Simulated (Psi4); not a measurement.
# Single-point calculation of B2O2

B2O2 (diboron dioxide), SMILES O=BB=O, computed with CCSD(T)/cc-pVDZ, RHF (Psi4 1.11).

The geometry was optimised with CAM-B3LYP/6-31G*.

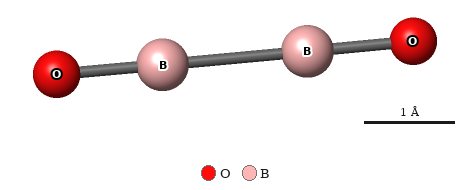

The structure (ball-and-stick view, seen at an oblique angle).

Input file (input.in):
```
memory 1600 mb

molecule {
  0 1
  O     -0.742371     0.458447     1.820067
  B     -0.302804     0.188248     0.738203
  B      0.301085    -0.186394    -0.739360
  O      0.745265    -0.461602    -1.818073
}

set {
  basis cc-pVDZ
  reference rhf
  scf_type pk
  freeze_core true
}

energy_value, wavefunction = energy("ccsd(t)", return_wfn=True)
```

Command:
```bash
psi4 -n 1 input.in input.out
```

Log:
```
Psi4 1.11 release

  Memory set to   1.490 GiB by Python driver.

   => Loading Basis Set <=

    Name: CC-PVDZ
    Role: ORBITAL
    Keyword: BASIS

         ---------------------------------------------------------
                                   SCF
                              RHF Reference
                        1 Threads,   1525 MiB Core
         ---------------------------------------------------------

  ==> Geometry <==

    Molecular point group: c1
    Full point group: C1

    Geometry (in Angstrom), charge = 0, multiplicity = 1:

       Center              X                  Y                   Z               Mass
    ------------   -----------------  -----------------  -----------------  -----------------
         O           -0.742877666866     0.459003444576     1.819712312965    15.994914619570
         B           -0.303310666866     0.188804444576     0.737848312965    11.009305360000
         B            0.300578333134    -0.185837555424    -0.739714687035    11.009305360000
         O            0.744758333134    -0.461045555424    -1.818427687035    15.994914619570

  Running in c1 symmetry.

  Rotational constants: A =  89356.07820  B =      0.11616  C =      0.11616 [cm^-1]
  Rotational constants: A = 2678827832.13764  B =   3482.46038  C =   3482.45604 [MHz]
  Nuclear repulsion =   66.693905215986632

  Charge       = 0
  Multiplicity = 1
  Electrons    = 26
  Nalpha       = 13
  Nbeta        = 13

  ==> Algorithm <==

  SCF Algorithm Type is PK.
  DIIS enabled.
  MOM disabled.
  Fractional occupation disabled.
  Guess Type is SAD.
  Energy threshold   = 1.00e-08
  Density threshold  = 1.00e-08
  Integral threshold = 1.00e-12

  ==> Primary Basis <==

  Basis Set: CC-PVDZ
    Blend: CC-PVDZ
    Number of shells: 24
    Number of basis functions: 56
    Number of Cartesian functions: 60
    Spherical Harmonics?: true
    Max angular momentum: 2

  ==> Integral Setup <==

  Using in-core PK algorithm.
   Calculation information:
      Number of atoms:                   4
      Number of AO shells:              24
      Number of primitives:             88
      Number of atomic orbitals:        60
      Number of basis functions:        56

      Integral cutoff                 1.00e-12
      Number of threads:                 1

  Performing in-core PK
  Using 2548812 doubles for integral storage.
  We computed 40382 shell quartets total.
  Whereas there are 45150 unique shell quartets.

  ==> DiskJK: Disk-Based J/K Matrices <==

    J tasked:                  Yes
    K tasked:                  Yes
    wK tasked:                  No
    Memory [MiB]:             1144
    Schwarz Cutoff:          1E-12

  Minimum eigenvalue in the overlap matrix is 2.4060861709E-03.
  Reciprocal condition number of the overlap matrix is 6.7113236744E-04.
    Using symmetric orthogonalization.

  ==> Pre-Iterations <==

  SCF Guess: Superposition of Atomic Densities via on-the-fly atomic UHF (no occupation information).

   -------------------------
    Irrep   Nso     Nmo
   -------------------------
     A         56      56
   -------------------------
    Total      56      56
   -------------------------

  ==> Iterations <==

                        Total Energy        Delta E     RMS |[F,P]|

   @RHF iter SAD:  -197.56657144605379   -1.97567e+02   0.00000e+00
   @RHF iter   1:  -199.01630635236944   -1.44973e+00   1.18772e-02 ADIIS/DIIS
   @RHF iter   2:  -199.02282604734242   -6.51969e-03   1.21694e-02 ADIIS/DIIS
   @RHF iter   3:  -199.20026838857987   -1.77442e-01   3.65664e-04 ADIIS/DIIS
   @RHF iter   4:  -199.20064266557810   -3.74277e-04   1.11806e-04 ADIIS/DIIS
   @RHF iter   5:  -199.20066984892222   -2.71833e-05   2.41688e-05 DIIS
   @RHF iter   6:  -199.20067157924038   -1.73032e-06   5.65006e-06 DIIS
   @RHF iter   7:  -199.20067167233259   -9.30922e-08   1.39250e-06 DIIS
   @RHF iter   8:  -199.20067167842080   -6.08821e-09   1.84658e-07 DIIS
   @RHF iter   9:  -199.20067167853801   -1.17211e-10   1.10312e-08 DIIS
   @RHF iter  10:  -199.20067167853841   -3.97904e-13   1.59562e-09 DIIS
  Energy and wave function converged.

  ==> Post-Iterations <==

    Orbital Energies [Eh]
    ---------------------

    Doubly Occupied:

       1A    -20.602150     2A    -20.602149     3A     -7.692484
       4A     -7.691738     5A     -1.364387     6A     -1.363413
       7A     -0.726070     8A     -0.663857     9A     -0.640009
      10A     -0.559091    11A     -0.559090    12A     -0.536898
      13A     -0.536898

    Virtual:

      14A      0.046038    15A      0.046039    16A      0.189109
      17A      0.260792    18A      0.285651    19A      0.285656
      20A      0.373683    21A      0.403577    22A      0.403577
      23A      0.446367    24A      0.492320    25A      0.492324
      26A      0.688372    27A      0.741241    28A      0.741241
      29A      0.937599    30A      0.963825    31A      0.963825
      32A      1.012423    33A      1.012451    34A      1.141494
      35A      1.177717    36A      1.281553    37A      1.281558
      38A      1.304745    39A      1.304754    40A      1.369259
      41A      1.602348    42A      1.602361    43A      1.890941
      44A      1.901660    45A      2.343390    46A      2.346248
      47A      2.968710    48A      2.968710    49A      2.999956
      50A      2.999956    51A      3.289172    52A      3.289180
      53A      3.588819    54A      3.588826    55A      3.802301
      56A      3.861887

    Final Occupation by Irrep:
              A
    DOCC [    13 ]
    NA   [    13 ]
    NB   [    13 ]

  @RHF Final Energy:  -199.20067167853841

   => Energetics <=

    Nuclear Repulsion Energy =             66.6939052159866321
    One-Electron Energy =                -404.7126846934187370
    Two-Electron Energy =                 138.8181077988936636
    Total Energy =                       -199.2006716785384128

Computation Completed

Properties will be evaluated at   0.000000,   0.000000,   0.000000 [a0]

Properties computed using the SCF density matrix

 Multipole Moments:

 ------------------------------------------------------------------------------------
     Multipole            Electronic (a.u.)      Nuclear  (a.u.)        Total (a.u.)
 ------------------------------------------------------------------------------------

 L = 1.  Multiply by 2.5417464519 to convert [e a0] to [Debye]
 Dipole X            :         -0.0071482            0.0026147           -0.0045335
 Dipole Y            :          0.0077616           -0.0028392            0.0049224
 Dipole Z            :         -0.0048810            0.0017861           -0.0030950
 Magnitude           :                                                    0.0073730

 ------------------------------------------------------------------------------------

	total time  =          2 seconds =       0.03 minutes
 MINTS: Wrapper to libmints.

   Calculation information:
      Number of threads:                 1
      Number of atoms:                   4
      Number of AO shells:              24
      Number of SO shells:              24
      Number of primitives:             88
      Number of atomic orbitals:        60
      Number of basis functions:        56

      Number of irreps:                  1
      Integral cutoff                 1.00e-12
      Number of functions per irrep: [  56 ]

 OEINTS: Overlap, kinetic, potential, dipole, and quadrupole integrals
         stored in file 35.

      Computing two-electron integrals...done
      Computed 1099179 non-zero two-electron integrals.
        Stored in file 33.

	Wfn Parameters:
	--------------------
	Wavefunction         = CCSD_T
	Number of irreps     = 1
	Number of MOs        = 56
	Number of active MOs = 52
	AO-Basis             = NONE
	Semicanonical        = false
	Reference            = RHF
	Print Level          = 1

	IRREP	# MOs	# FZDC	# DOCC	# SOCC	# VIRT	# FZVR
	-----	-----	------	------	------	------	------
	 A	   56	    4	    9	    0	    43	    0
	Transforming integrals...
	IWL integrals will be deleted.
	(OO|OO)...
	Presorting SO-basis two-electron integrals.
	Sorting File: SO Ints (nn|nn) nbuckets = 1
	Constructing frozen core operators
	Starting first half-transformation.
	Sorting half-transformed integrals.
	First half integral transformation complete.
	Starting second half-transformation.
	Two-electron integral transformation complete.
	(OO|OV)...
	Starting second half-transformation.
	Two-electron integral transformation complete.
	(OO|VV)...
	Starting second half-transformation.
	Two-electron integral transformation complete.
	(OV|OO)...
	Starting first half-transformation.
	Sorting half-transformed integrals.
	First half integral transformation complete.
	Starting second half-transformation.
	Two-electron integral transformation complete.
	(OV|OV)...
	Starting second half-transformation.
	Two-electron integral transformation complete.
	(OV|VV)...
	Starting second half-transformation.
	Two-electron integral transformation complete.
	(VV|OO)...
	Starting first half-transformation.
	Sorting half-transformed integrals.
	First half integral transformation complete.
	Starting second half-transformation.
	Two-electron integral transformation complete.
	(VV|OV)...
	Starting second half-transformation.
	Two-electron integral transformation complete.
	(VV|VV)...
	Starting second half-transformation.
	Two-electron integral transformation complete.
	Frozen core energy     =   -198.64445644858537

	Size of irrep 0 of <ab|cd> integrals:      3.419 (MW) /     27.350 (MB)
	Total:                                     3.419 (MW) /     27.350 (MB)

	Size of irrep 0 of <ia|bc> integrals:      0.716 (MW) /      5.725 (MB)
	Total:                                     0.716 (MW) /      5.725 (MB)

	Size of irrep 0 of tijab amplitudes:       0.150 (MW) /      1.198 (MB)
	Total:                                     0.150 (MW) /      1.198 (MB)

	Nuclear Rep. energy          =     66.69390521598663
	SCF energy                   =   -199.20067167853841
	One-electron energy          =   -120.60081355058647
	Two-electron energy          =     53.35069310464637
	Reference energy             =   -199.20067167853884

	total time  =          1 seconds =       0.02 minutes
            **************************
            *                        *
            *        CCENERGY        *
            *                        *
            **************************

    Nuclear Rep. energy (wfn)     =   66.693905215986632
    SCF energy          (wfn)     = -199.200671678538413
    Reference energy    (file100) = -199.200671678538839

    Input parameters:
    -----------------
    Wave function   =     CCSD_T
    Reference wfn   =     RHF
    Brueckner       =     No
    Memory (Mbytes) =     1600.0
    Maxiter         =     50
    R_Convergence   =     1.0e-07
    E_Convergence   =     1.0e-06
    Restart         =     Yes
    DIIS            =     Yes
    AO Basis        =     NONE
    ABCD            =     NEW
    Cache Level     =     2
    Cache Type      =     LOW
    Print Level     =     1
    Num. of threads =     1
    # Amps to Print =     10
    Print MP2 Amps? =     No
    Analyze T2 Amps =     No
    Print Pair Ener =     No
    Local CC        =     No
    SCS-MP2         =     False
    SCSN-MP2        =     False
    SCS-CCSD        =     False

MP2 correlation energy -0.5218909527446729
                Solving CC Amplitude Equations
                ------------------------------
  Iter             Energy              RMS        T1Diag      D1Diag    New D1Diag    D2Diag
  ----     ---------------------    ---------   ----------  ----------  ----------   --------
     0        -0.521890952744673    0.000e+00    0.000000    0.000000    0.000000    0.147013
     1        -0.499771427454333    1.058e-01    0.020988    0.053987    0.053987    0.137415
     2        -0.518544274760139    4.511e-02    0.018686    0.046993    0.046993    0.152166
     3        -0.524957612650246    1.837e-02    0.022973    0.058997    0.058997    0.159348
     4        -0.524628643549038    4.147e-03    0.023623    0.060576    0.060576    0.161019
     5        -0.524666426203962    1.704e-03    0.023779    0.061258    0.061258    0.161473
     6        -0.524753335109450    5.215e-04    0.023857    0.061532    0.061532    0.161695
     7        -0.524743390575000    1.427e-04    0.023860    0.061570    0.061570    0.161687
     8        -0.524740760938721    4.816e-05    0.023862    0.061585    0.061585    0.161684
     9        -0.524741495061568    1.851e-05    0.023864    0.061592    0.061592    0.161685
    10        -0.524740105700952    6.505e-06    0.023864    0.061595    0.061595    0.161683
    11        -0.524740164570624    1.547e-06    0.023864    0.061594    0.061594    0.161683
    12        -0.524740017417202    5.693e-07    0.023864    0.061595    0.061595    0.161683
    13        -0.524739994525064    1.535e-07    0.023864    0.061594    0.061594    0.161683
    14        -0.524739993782695    4.876e-08    0.023864    0.061594    0.061594    0.161683

    Iterations converged.

    Largest TIA Amplitudes:
              5   0        -0.0565239080
              6   1        -0.0565238072
              7   4         0.0204388592
              8   5        -0.0204375886
              7  10        -0.0167007821
              8  11         0.0167004267
              3   6         0.0164470135
              6   7        -0.0152895873
              5   8        -0.0152894050
              7  27         0.0134872334

    Largest TIjAb Amplitudes:
      5   5   0   0        -0.0467521044
      6   6   1   1        -0.0467520646
      8   8   1   1        -0.0463794722
      7   7   0   0        -0.0463794539
      5   7   0   4         0.0365590477
      7   5   4   0         0.0365590477
      6   8   1   5        -0.0365573242
      8   6   5   1        -0.0365573242
      2   2   1   1        -0.0353759446
      2   2   0   0        -0.0353758801

    SCF energy       (wfn)                    = -199.200671678538413
    Reference energy (file100)                = -199.200671678538839

    Opposite-spin MP2 correlation energy      =   -0.380218557024596
    Same-spin MP2 correlation energy          =   -0.141672395720077
    Singles MP2 correlation energy            =   -0.000000000000000
    MP2 correlation energy                    =   -0.521890952744673
      * MP2 total energy                      = -199.722562631283523

    Opposite-spin CCSD correlation energy     =   -0.406382216033436
    Same-spin CCSD correlation energy         =   -0.118357777749259
    Singles CCSD correlation energy           =    0.000000000000000
    CCSD correlation energy                   =   -0.524739993782695
      * CCSD total energy                     = -199.725411672321542

            **************************
            *                        *
            *        CCTRIPLES       *
            *                        *
            **************************

    Wave function   =    CCSD_T
    Reference wfn   =      RHF

    Nuclear Rep. energy (wfn)                =   66.693905215986632
    SCF energy          (wfn)                = -199.200671678538413
    Reference energy    (file100)            = -199.200671678538839
    CCSD energy         (file100)            =   -0.524739993782695
    Total CCSD energy   (file100)            = -199.725411672321542

    Number of ijk index combinations:              165
    Approx. words needed per explicit thread:          318028
    Number of threads for explicit ijk threading:    1

    MKL num_threads set to 1 for explicit threading.

    (T) energy                                =   -0.020084586097954
      * CCSD(T) total energy                  = -199.745496258419479

    Psi4 run time: 0:00:10.94
```

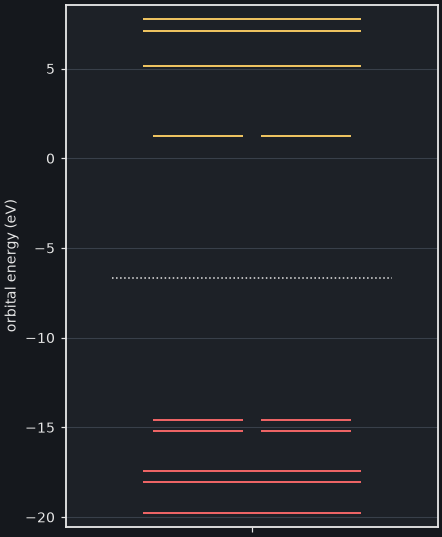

Orbital energies near the frontier (SCF reference); the dotted line parts filled from empty levels, and levels within 0.02 eV of each other stand side by side. Highest filled −14.61 eV, lowest empty 1.25 eV, 15.86 eV apart.

Summary:

```tsv
quantity	value
outcome	converged
total energy	−199.745496 hartree
SCF energy	−199.200672 hartree
MP2 energy	−199.722563 hartree
CCSD energy	−199.725412 hartree
correlation energy	−0.544825 hartree
(T) correction	−0.020085 hartree
basis functions	56
T1 diagnostic	0.024
HOMO of the SCF reference	−14.61 eV
LUMO of the SCF reference	1.25 eV
hardware	1 thread of AMD EPYC (Zen 3), 192 GiB of memory available, shared host
wall time	13 s
peak memory	0.26 GiB
```

The record of the run, not the program, notes: large T1.
